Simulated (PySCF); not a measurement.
## Electronic structure of C4H9F3Si (Si(CF3)Me3) in real space

```xyz
17

Si   -0.0003    0.0004   -0.1125
C     0.0020   -0.0188    1.8222
F    -1.2479   -0.0221    2.3251
F     0.6255    1.0558    2.3424
F     0.6234   -1.1046    2.3210
C     1.7947    0.0086   -0.6404
H     1.8819    0.0176   -1.7383
H     2.3169   -0.8844   -0.2639
H     2.3137    0.8972   -0.2495
C    -0.9017    1.5604   -0.6200
H    -0.9384    1.6540   -1.7168
H    -0.3972    2.4523   -0.2178
H    -1.9362    1.5551   -0.2436
C    -0.8991   -1.5499   -0.6525
H    -1.9307   -1.5565   -0.2680
H    -0.3901   -2.4504   -0.2760
H    -0.9449   -1.6152   -1.7509
```

Geometry: PBE0-D3(BJ)/def2-SVP.

Method: PySCF, PBE0/pcSseg-1, SCF density, gas phase, non-relativistic.

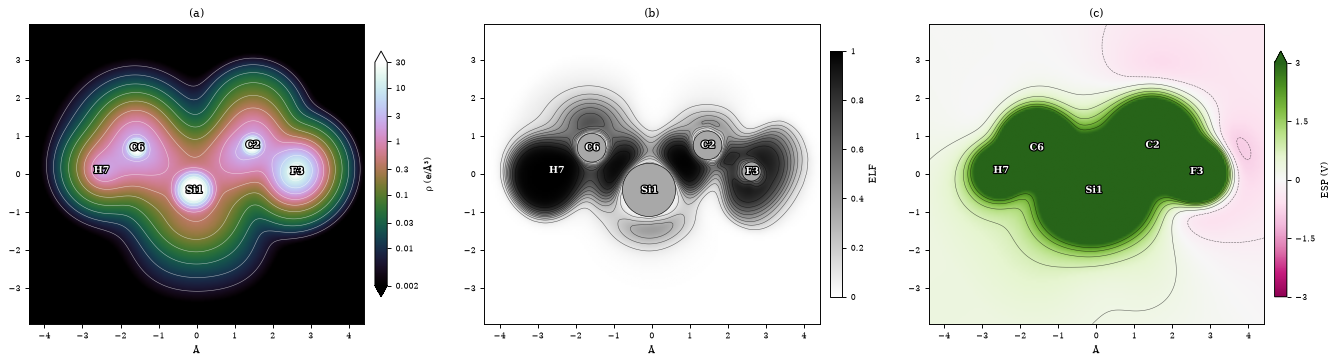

Figure 1. (a) electron density; (b) ELF; (c) molecular electrostatic potential on the plane of atoms Si1, C2 and F3. Grey discs cover the atomic cores in the ELF map.

Q: Interpret the plot.

A: Atoms in the plane: Si, C, F and H.
C–F (1.35 Å): ρ is about 2.3 e/Å³ halfway, with its minimum of 1.8 e/Å³ about 0.5 Å from C; the ELF peaks at about 0.85 between the atoms, as expected for a polar covalent bond.
C–Si (1.87 Å): ρ is about 0.96 e/Å³ halfway; the ELF peaks at about 0.95 between the atoms; localised, covalent bonding.
C–H (1.10 Å): ρ at the midpoint is about 1.9 e/Å³; the ELF climbs to about 1 towards the hydrogen, as it does in any bond to H; a covalent bond by its length.
C–Si (1.93 Å): ρ at the midpoint is about 0.95 e/Å³; the ELF peaks at about 1 between the atoms, as expected for a covalent bond.
The ELF also peaks beside F3, away from the bonds: lone-pair regions.
In this plane, outside the dense part of the molecule, the potential is most negative (−0.9 V) near F3.

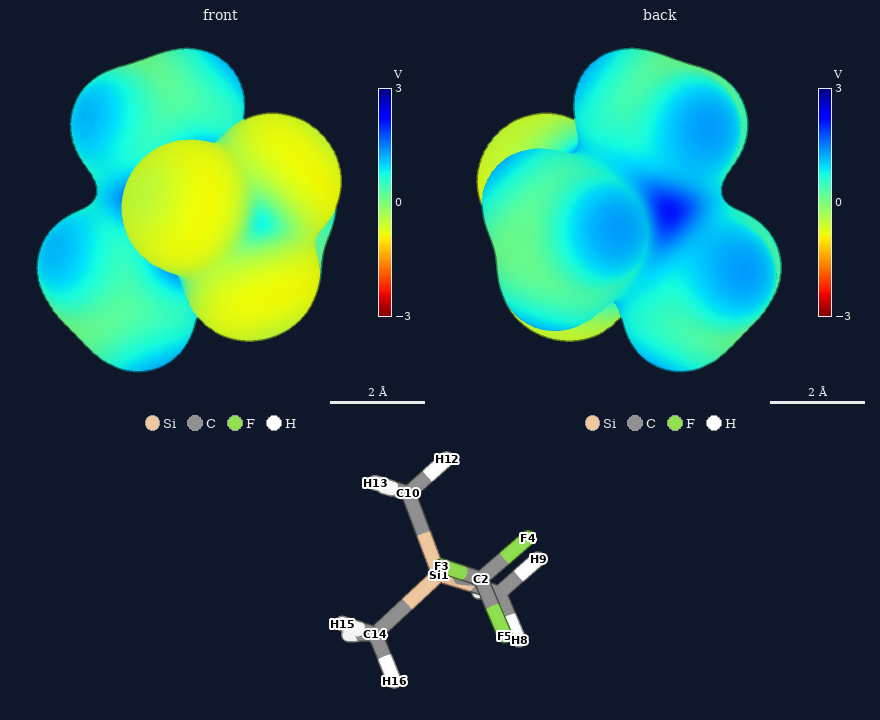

Figure 2. The molecular electrostatic potential painted on the density surface at 0.004 e/bohr³, seen from the front and from behind; the colour scale runs from red (negative) to blue (positive). The bare structure is drawn below in the same view.

Q: Where is the surface potential most negative and most positive?

A: The most negative region (about −0.9 V) lies over F3, F4 and F5, the most positive (about +1.9 V) over Si1.

Q: What dipole moment does the calculation give?

A: Its dipole moment is 2.89 D.

Run time: the PBE0/pcSseg-1 NMR shielding run behind this (17 atoms in its input) took 92 s of wall time on one thread of Intel Xeon at 2.5 GHz, with a peak memory of 1 GiB. The host was shared, so the time is rough.
